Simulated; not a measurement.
# Electron bands of 2H-WTe₂ bilayer, 2H (AA') in an electric field

2H-WTe₂ bilayer, 2H (AA'), with a = 3.505 Å in the plane. A PBE calculation by the program (a plane-wave cutoff of 420 eV and 18 × 18 × 1 k-points). The field stands at right angles to the layer. Each panel has its zero at its own valence-band top.

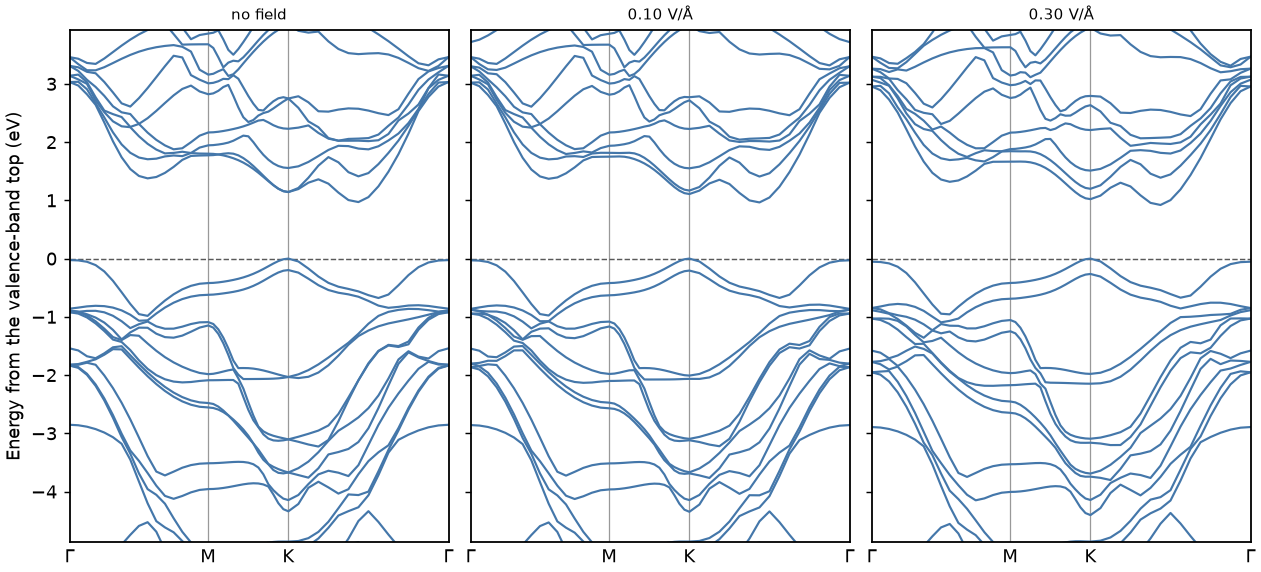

| field | gap on the path (eV) | smallest vertical gap (eV) | valence top | conduction bottom |
| --- | --- | --- | --- | --- |
| no field | 0.97 | 1.14 | K | between K and Γ (about 44 % of the way from K) |
| 0.10 V/Å | 0.96 | 1.11 | K | between K and Γ (about 44 % of the way from K) |
| 0.30 V/Å | 0.92 | 1.02 | K | between K and Γ (about 44 % of the way from K) |

The gap on this path is largest with no field, 0.97 eV, and smallest with 0.30 V/Å, 0.92 eV. Gaps from PBE tend to fall short of measured ones, often by a third or more. Spin–orbit coupling is left out.

Run times and hardware (PBE-D3(BJ), Te2W, 6 atoms, k-mesh 18×18×1, cutoff 420 eV), all on 4 threads of Intel Xeon at 2.50GHz (Skylake/Cascade Lake), shared host:

| run | runs | wall time |
| --- | --- | --- |
| SCF, bands and DOS | 1 | 55 s |
| SCF and bands | 2 | 55 to 62 s each |
